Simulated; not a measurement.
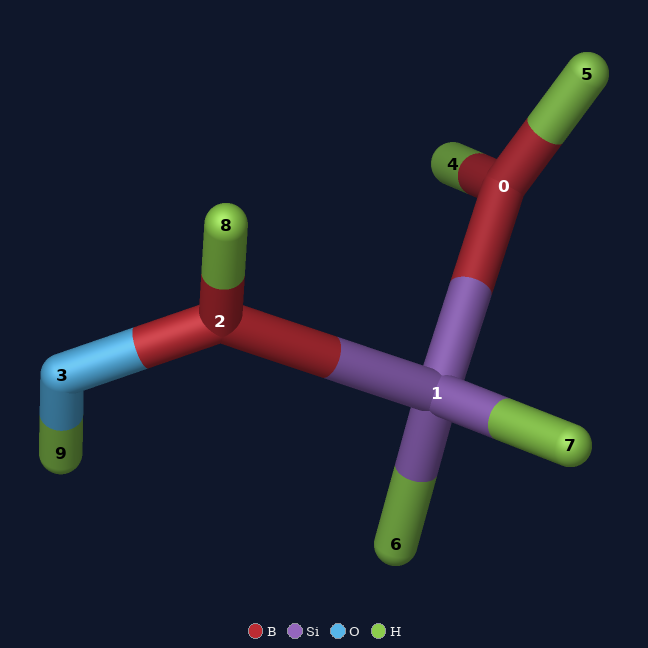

The picture shows the input geometry. Atoms are numbered from 0, in the order of the input.

Input:

```yaml
crystal:
  periodic: [false, false, false]
  atoms:
    - {symbol: B, position_ang: [-1.526536, 1.034536, 0.326612]}
    - {symbol: Si, position_ang: [0.407091, 0.781513, -0.095966]}
    - {symbol: B, position_ang: [0.772040, -1.186467, 0.328606]}
    - {symbol: O, position_ang: [0.935662, -2.118476, -0.632507]}
    - {symbol: H, position_ang: [-2.369603, 0.877132, -0.507223]}
    - {symbol: H, position_ang: [-1.886695, 1.259342, 1.444342]}
    - {symbol: H, position_ang: [0.725350, 1.034444, -1.535637]}
    - {symbol: H, position_ang: [1.300567, 1.627495, 0.746079]}
    - {symbol: H, position_ang: [0.840145, -1.586370, 1.457362]}
    - {symbol: H, position_ang: [0.885078, -1.774349, -1.528870]}
basis:
  gaussian: {orbitals: def2-SVP}
hamiltonian: {xc: {name: revPBE}, dispersion: d3bj}
md: {timestep: 1 fs, n_steps: 30, ensemble: nvt_nose_hoover, temperature: 1500, initial_velocities: maxwell_boltzmann, seed: 876}
```

It was started with:

```sh
dft run in.yaml --threads 2 --pin off --events-out ev --progress --plain --max-ram 4352MiB
```

Result (its end):

```
mean field -11365.91534457 eV, -417.6896848188 hartree, gradient 1.2e-5 eV, S^2 0.000000; 1 other end points of the search recorded, 0 dependent functions left out
the calculation of the forces begins
reference -11365.91539080 eV, -417.6896865177 hartree; 19, 19 occupied and 71, 71 virtual orbitals, 995 factors
md step    30: t =    30.00 fs  T =   792.5 K  F+E_penalty+E_count = -11366.36349061 eV  E_kin = 0.819477 eV  conserved = -11365.57460083 eV  (29 SCF iters, 5 dispersion substeps)
Total energy: -11366.36353684 eV, -417.7061555811 hartree
Atom 0 at    -1.468879     0.786434     0.395325 Å, force     1.663458     0.999166    -1.023394 eV/Å
Atom 1 at     0.505754     0.832528    -0.171514 Å, force    -0.881950    -0.227861    -0.473528 eV/Å
Atom 2 at     0.534392    -1.190884     0.400719 Å, force     0.929012     1.000941    -0.552913 eV/Å
Atom 3 at     0.880741    -2.049716    -0.595124 Å, force     1.458657     1.990293    -2.712126 eV/Å
Atom 4 at    -2.360327     0.950364    -0.332122 Å, force    -1.078149    -0.166190    -0.983876 eV/Å
Atom 5 at    -1.714418     0.661495     1.517101 Å, force    -0.196424    -0.301717     1.591681 eV/Å
Atom 6 at     0.875874     1.097652    -1.697728 Å, force    -0.390675    -0.526710     0.874512 eV/Å
Atom 7 at     1.244067     1.937162     0.492232 Å, force     0.237811     0.046009     0.580894 eV/Å
Atom 8 at     0.220849    -1.622998     1.470182 Å, force    -0.293370    -0.227984     0.387596 eV/Å
Atom 9 at     1.281789    -1.390652    -1.372265 Å, force    -1.448372    -2.585947     2.311155 eV/Å
Dipole moment:     0.118873     0.030806    -0.150583 e Å
```

The calculation finished and met its thresholds.

Run time: the run behind this (10 atoms in its input) needed 27 s (wall time) on 2 threads of Intel Xeon Platinum 8488C. The host was shared with other jobs. The program was a development build.
